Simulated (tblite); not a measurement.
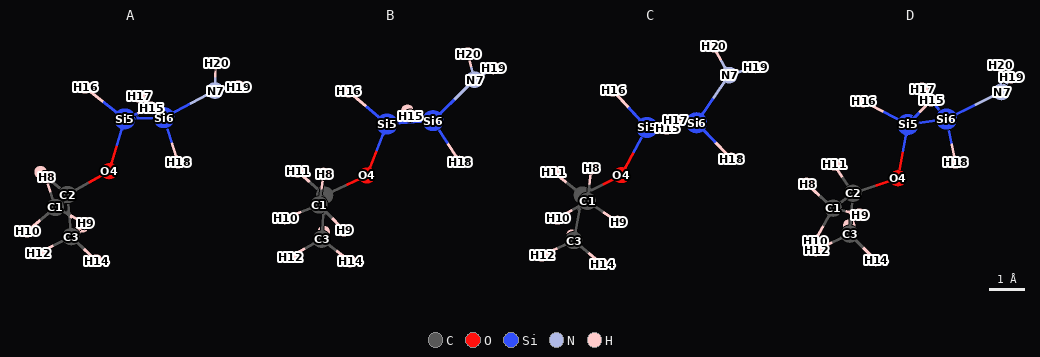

4 geometries from one relaxation of C3H13NOSi2, in shuffled order. A ball-and-stick model, seen from a free direction.

These are results of GFN2-xTB geometry optimisation, gas phase in tblite 0.8.0, not measurements. 

**Put them in the order of the run, from the start to the converged end.**

D, A, B, C. They are steps 0, 47, 96, 153, at +1.098 eV, +0.138 eV, +0.086 eV relative to the last. The largest move after the best rigid fit is that of an H atom, 1.39 Å. By element the largest moves are H 1.39 Å, O 1.05 Å, N 0.65 Å, C 0.50 Å, Si 0.32 Å. Near-neighbour distances that change, for instance: N–Si 1.808 → 1.727 Å, Si–Si 2.217 → 2.282 Å, O–Si 1.682 → 1.619 Å, C–H 1.139 → 1.087 Å. Among the angles between lasting bonds that change: C–O–Si 115.3° → 130.4°, O–Si–Si 114.8° → 100.6°, Si–N–H 107.5° → 118.6°. Among other motions, groups turn about Si–Si by about 65°, C–O by about 65°, O–Si by about 60°. After 153 geometry steps the energy has fallen by 1.098 eV.

Timing: the GFN2-xTB geometry optimisation behind this (20 atoms in its input) took 1.3 s on one thread of Arm Neoverse V1, with a peak memory of 0.18 GiB. The host was shared with other jobs.
